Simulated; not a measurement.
Geometry relaxation of CH3AlO

CH3AlO, computed with r2SCAN/def2-SVP, RKS.

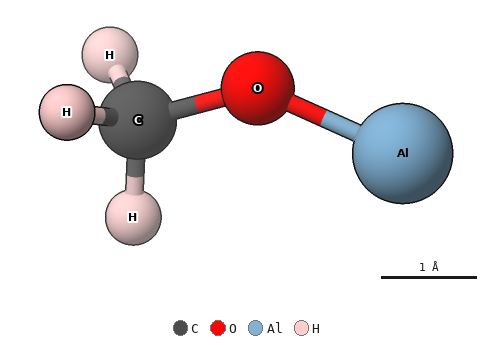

Fig. 1: The structure as given in the input (ball-and-stick view, seen at a tilt). Sticks mark near contacts. Bond lengths as drawn: Al–O 1.68 Å, C–H 1.09 to 1.10 Å and C–O 1.39 Å.

## Key numbers

| quantity | value |
| --- | --- |
| outcome | converged |
| total energy | −357.327048 hartree |
| basis functions | 61 |
| largest force | 0.002 eV/Å |
| SCF solution under orbital rotations | stable |
| dipole moment | 1.63 D |
| hardware | 1 thread of Arm Neoverse V1, 24 GiB of memory available, shared host |
| wall time | 20 s |
| peak memory | 0.13 GiB |

## Input file
```yaml
basis:
  gaussian: {orbitals: def2-SVP}
crystal:
  periodic: [false, false, false]
  atoms:
    - symbol: C
      position_ang: [0.292700, 1.365900, -0.669900]
    - symbol: O
      position_ang: [-0.035800, 0.282500, 0.144300]
    - symbol: Al
      position_ang: [-0.062600, -1.399600, 0.093000]
    - symbol: H
      position_ang: [0.661200, 1.058300, -1.655900]
    - symbol: H
      position_ang: [-0.585400, 2.002400, -0.820800]
    - symbol: H
      position_ang: [1.070000, 1.971500, -0.192500]
magnetization: {spin_polarized: false}
hamiltonian: {xc: {name: r2SCAN}}
relax: {}
```

Run as:
```bash
dft run input.yaml --threads 1 --pin off --max-ram 3480MiB --events-out events.jsonl --progress --plain --runs-dir runs
```

## Log
```
The last accepted step is kept in runs//last_step.txt (removed where the run ends without a failure and the disk answers)
Functional definition: r2SCAN
  name "r2SCAN"
  parameter k0 = 0.174
  parameter k1 = 0.065
  parameter a1 = 4.9479
  exchange = r2scan_x(k0 = k0, k1 = k1, a1 = a1)
  correlation = r2scan_c
668 factors; their error is unknown
mean field evaluation 1: about -9716.9869 eV, gradient 5.4e1 eV
mean field evaluation 2: about -9629.3414 eV, gradient 1.8e2 eV
mean field evaluation 4: about -9722.9188 eV, gradient 1.3e1 eV
mean field evaluation 8: about -9723.2164 eV, gradient 1.5e-1 eV
mean field -9723.21645709 eV, -357.3216141653 hartree, gradient 2.1e-5 eV, S^2 0.000000; 0 other end points of the search recorded, 0 dependent functions left out
the calculation of the forces begins
reference -9723.21646711 eV, -357.3216145334 hartree; 15, 15 occupied and 46, 46 virtual orbitals, 668 factors
relax step   1: F+E_penalty+E_count = -9723.21645709 eV  Δ(F+E_penalty+E_count) = +0.000e0 eV  max|allowed force component| = 9.115e-1 eV/Å  Δτ_max = 0.0000 Å  (25 SCF iters, accepted)
these checks for a lower state are left out or cut short: starts, cluster_reference, orbital_swaps, neighbouring_geometries, increment
668 factors; their error is unknown
mean field evaluation 16: about -9723.2718 eV, gradient 2.1e0 eV
mean field -9723.25054567 eV, -357.3228668975 hartree, gradient 1.1e-5 eV, S^2 0.000000; 0 other end points of the search recorded, 0 dependent functions left out
the calculation of the forces begins
reference -9723.25055566 eV, -357.3228672645 hartree; 15, 15 occupied and 46, 46 virtual orbitals, 668 factors
relax step   2: F+E_penalty+E_count = -9723.25054567 eV  Δ(F+E_penalty+E_count) = -3.409e-2 eV  max|allowed force component| = 4.205e-1 eV/Å  Δτ_max = 0.0428 Å  (28 SCF iters, accepted)
these checks for a lower state are left out or cut short: starts, cluster_reference, orbital_swaps, neighbouring_geometries, increment
668 factors; their error is unknown
mean field -9723.28788988 eV, -357.3242392717 hartree, gradient 1.7e-5 eV, S^2 0.000000; 0 other end points of the search recorded, 0 dependent functions left out
the calculation of the forces begins
reference -9723.28789983 eV, -357.3242396373 hartree; 15, 15 occupied and 46, 46 virtual orbitals, 668 factors
relax step   3: F+E_penalty+E_count = -9723.28788988 eV  Δ(F+E_penalty+E_count) = -3.734e-2 eV  max|allowed force component| = 6.331e-1 eV/Å  Δτ_max = 0.1142 Å  (28 SCF iters, accepted)
these checks for a lower state are left out or cut short: starts, cluster_reference, orbital_swaps, neighbouring_geometries, increment
668 factors; their error is unknown
mean field evaluation 32: about -9723.3741 eV, gradient 3.2e-3 eV
mean field -9723.34339285 eV, -357.3262789684 hartree, gradient 1.0e-5 eV, S^2 0.000000; 0 other end points of the search recorded, 0 dependent functions left out
the calculation of the forces begins
reference -9723.34340274 eV, -357.3262793318 hartree; 15, 15 occupied and 46, 46 virtual orbitals, 668 factors
relax step   4: F+E_penalty+E_count = -9723.34339285 eV  Δ(F+E_penalty+E_count) = -5.550e-2 eV  max|allowed force component| = 8.515e-1 eV/Å  Δτ_max = 0.2000 Å  (33 SCF iters, accepted)
these checks for a lower state are left out or cut short: starts, cluster_reference, orbital_swaps, neighbouring_geometries, increment
668 factors; their error is unknown
mean field -9723.36406640 eV, -357.3270387072 hartree, gradient 9.8e-6 eV, S^2 0.000000; 0 other end points of the search recorded, 0 dependent functions left out
the calculation of the forces begins
reference -9723.36407630 eV, -357.3270390710 hartree; 15, 15 occupied and 46, 46 virtual orbitals, 668 factors
relax step   5: F+E_penalty+E_count = -9723.36406640 eV  Δ(F+E_penalty+E_count) = -2.067e-2 eV  max|allowed force component| = 7.043e-2 eV/Å  Δτ_max = 0.0881 Å  (28 SCF iters, accepted)
these checks for a lower state are left out or cut short: starts, cluster_reference, orbital_swaps, neighbouring_geometries, increment
668 factors; their error is unknown
mean field -9723.36423113 eV, -357.3270447611 hartree, gradient 7.8e-6 eV, S^2 0.000000; 0 other end points of the search recorded, 0 dependent functions left out
the calculation of the forces begins
reference -9723.36424103 eV, -357.3270451247 hartree; 15, 15 occupied and 46, 46 virtual orbitals, 668 factors
relax step   6: F+E_penalty+E_count = -9723.36423113 eV  Δ(F+E_penalty+E_count) = -1.647e-4 eV  max|allowed force component| = 6.545e-2 eV/Å  Δτ_max = 0.0106 Å  (28 SCF iters, accepted)
these checks for a lower state are left out or cut short: starts, cluster_reference, orbital_swaps, neighbouring_geometries, increment
668 factors; their error is unknown
mean field -9723.36432277 eV, -357.3270481288 hartree, gradient 2.0e-5 eV, S^2 0.000000; 0 other end points of the search recorded, 0 dependent functions left out
the calculation of the forces begins
reference -9723.36433267 eV, -357.3270484924 hartree; 15, 15 occupied and 46, 46 virtual orbitals, 668 factors
relax step   7: F+E_penalty+E_count = -9723.36432277 eV  Δ(F+E_penalty+E_count) = -9.164e-5 eV  max|allowed force component| = 2.207e-3 eV/Å  Δτ_max = 0.0016 Å  (23 SCF iters, accepted)
668 factors; their error is unknown
mean field evaluation 64: about -9723.3846 eV, gradient 1.9e0 eV
```

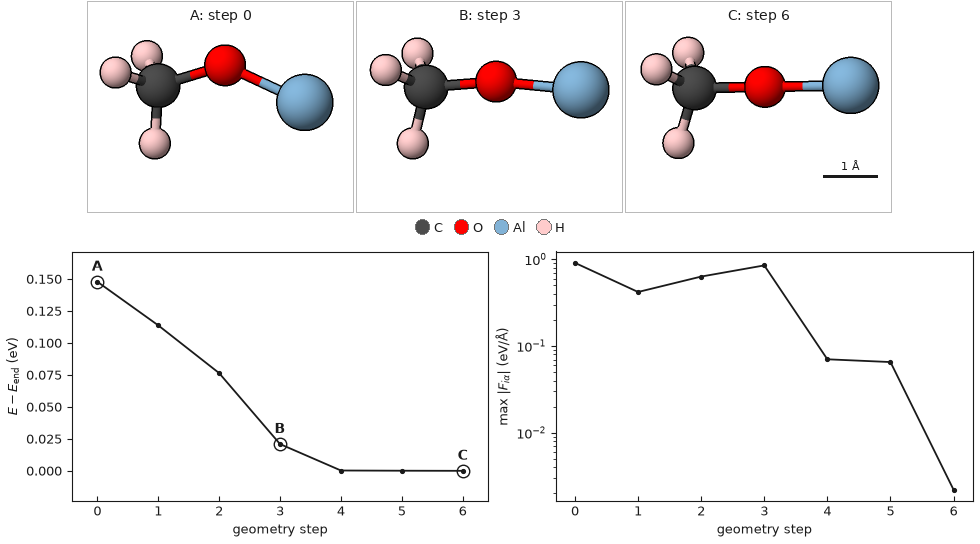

Fig. 2: Frames of the relaxation (ball-and-stick view, seen at a tilt) above the curves, on which the letters mark them (the first geometry is step 0 here and step 1 in the log).

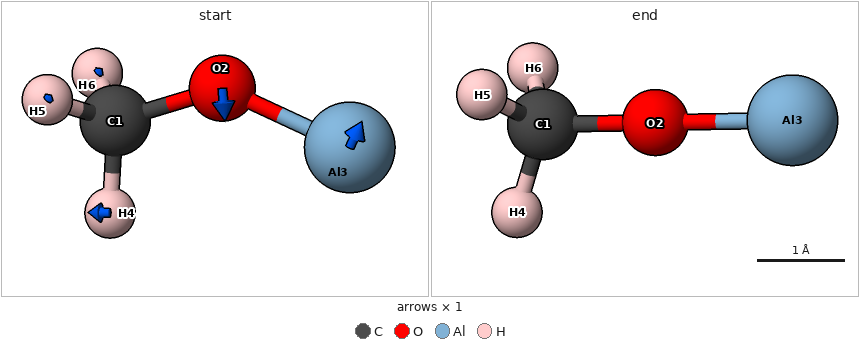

Fig. 3: Before (left) and after (right) the relaxation, at one scale (ball-and-stick view, seen at a tilt). The blue arrows give the displacements, at true length. The atom that moves furthest after the best rigid fit is O2 (0.40 Å). Largest moves by element: O 0.40 Å, Al 0.36 Å, H 0.28 Å, C 0.06 Å. Distances before and after: C1–H5 1.095 → 1.105 Å, O2–Al3 1.683 → 1.693 Å, C1–H4 1.097 → 1.105 Å, C1–O2 1.394 → 1.389 Å. Among the angles that change: C1–O2–Al3 139.7° → 180.0°. Over 6 geometry steps the energy falls by 0.148 eV. The largest force component goes from 0.91 to 0.0022 eV/Å. (Atoms are counted from 1 in the order of the input.)

```
mean field -9723.36432277 eV, -357.3270481288 hartree, gradient 2.0e-5 eV, S^2 0.000000; 1 other end points of the search recorded, 0 dependent functions left out
the calculation of the forces begins
reference -9723.36433267 eV, -357.3270484924 hartree; 15, 15 occupied and 46, 46 virtual orbitals, 668 factors
Total energy: -9723.36433267 eV, -357.3270484924 hartree
Atom 0 at     0.311806     1.378618    -0.720911 Å, force     0.000340     0.001765    -0.001071 eV/Å
Atom 1 at     0.086688     0.110037    -0.201862 Å, force    -0.000045    -0.000504     0.000418 eV/Å
Atom 2 at    -0.187660    -1.435961     0.430700 Å, force     0.000058     0.000315    -0.000118 eV/Å
Atom 3 at     0.703875     1.323405    -1.752741 Å, force    -0.000849     0.000549     0.002207 eV/Å
Atom 4 at    -0.621255     1.970376    -0.746326 Å, force     0.001795    -0.001001    -0.000184 eV/Å
Atom 5 at     1.046646     1.934526    -0.110659 Å, force    -0.001299    -0.001124    -0.001252 eV/Å
Dipole moment:     0.054849     0.309090    -0.126462 e Å
```

## Trajectory as extended XYZ (Å, eV, eV/Å), 7 frames, from step=1 to step=7
```
6
Properties=species:S:1:pos:R:3:forces:R:3 step=1 energy=-9723.21646
C     0.2927    1.3659   -0.6699   -0.0959   0.1474   0.2777
O    -0.0358    0.2825    0.1443    0.0844   0.3418  -0.2105
Al   -0.0626   -1.3996    0.0930   -0.1018  -0.9115   0.2107
H     0.6612    1.0583   -1.6559    0.1058  -0.0715  -0.2820
H    -0.5854    2.0024   -0.8208   -0.2081   0.2497  -0.0770
H     1.0700    1.9715   -0.1925    0.2156   0.2440   0.0812
6
Properties=species:S:1:pos:R:3:forces:R:3 step=2 energy=-9723.25055
C     0.2937    1.3705   -0.6723   -0.0792   0.0957   0.2232
O    -0.0302    0.2666    0.1276    0.1466   0.2309  -0.3834
Al   -0.0736   -1.4303    0.1207   -0.0841  -0.4205   0.1987
H     0.6665    1.0777   -1.6687    0.0235  -0.0290  -0.0631
H    -0.5884    2.0139   -0.8197   -0.0681   0.0625  -0.0119
H     1.0721    1.9827   -0.1894    0.0613   0.0604   0.0366
6
Properties=species:S:1:pos:R:3:forces:R:3 step=3 energy=-9723.28789
C     0.2998    1.3842   -0.6878   -0.0845  -0.0763   0.2251
O    -0.0054    0.2283    0.0560    0.1507  -0.3249  -0.4312
Al   -0.1079   -1.4922    0.2103   -0.0049   0.6331   0.0590
H     0.6812    1.1422   -1.7037   -0.0751   0.0263   0.1987
H    -0.5988    2.0256   -0.8057    0.1268  -0.1310   0.0196
H     1.0712    1.9930   -0.1710   -0.1130  -0.1272  -0.0712
6
Properties=species:S:1:pos:R:3:forces:R:3 step=4 energy=-9723.34339
C     0.3039    1.3744   -0.7000    0.1153   0.1271  -0.3031
O     0.0542    0.1393   -0.1129    0.1387   0.8515  -0.3155
Al   -0.1583   -1.4483    0.3514   -0.1201  -0.7374   0.2729
H     0.6953    1.2592   -1.7339   -0.0674  -0.0286   0.1754
H    -0.6080    1.9957   -0.7695   -0.0550  -0.1064   0.0762
H     1.0530    1.9607   -0.1368   -0.0115  -0.1062   0.0940
6
Properties=species:S:1:pos:R:3:forces:R:3 step=5 energy=-9723.36407
C     0.3111    1.3789   -0.7188    0.0066   0.0178  -0.0180
O     0.0833    0.1144   -0.1922   -0.0114  -0.0645   0.0263
Al   -0.1851   -1.4425    0.4233    0.0100   0.0704  -0.0220
H     0.7027    1.3167   -1.7501    0.0049  -0.0035  -0.0117
H    -0.6191    1.9746   -0.7496   -0.0149  -0.0098   0.0092
H     1.0473    1.9389   -0.1144    0.0048  -0.0105   0.0162
6
Properties=species:S:1:pos:R:3:forces:R:3 step=6 energy=-9723.36423
C     0.3121    1.3801   -0.7216   -0.0161  -0.0655   0.0412
O     0.0864    0.1099   -0.2012    0.0111   0.0514  -0.0260
Al   -0.1876   -1.4363    0.4306   -0.0001  -0.0003   0.0004
H     0.7041    1.3231   -1.7531    0.0001   0.0046  -0.0020
H    -0.6222    1.9700   -0.7463    0.0135   0.0048  -0.0030
H     1.0473    1.9341   -0.1101   -0.0085   0.0050  -0.0105
6
Properties=species:S:1:pos:R:3:forces:R:3 step=7 energy=-9723.36432
C     0.3118    1.3786   -0.7209    0.0003   0.0018  -0.0011
O     0.0867    0.1100   -0.2019    0.0000  -0.0005   0.0004
Al   -0.1877   -1.4360    0.4307    0.0001   0.0003  -0.0001
H     0.7039    1.3234   -1.7527   -0.0008   0.0005   0.0022
H    -0.6213    1.9704   -0.7463    0.0018  -0.0010  -0.0002
H     1.0466    1.9345   -0.1107   -0.0013  -0.0011  -0.0013
```
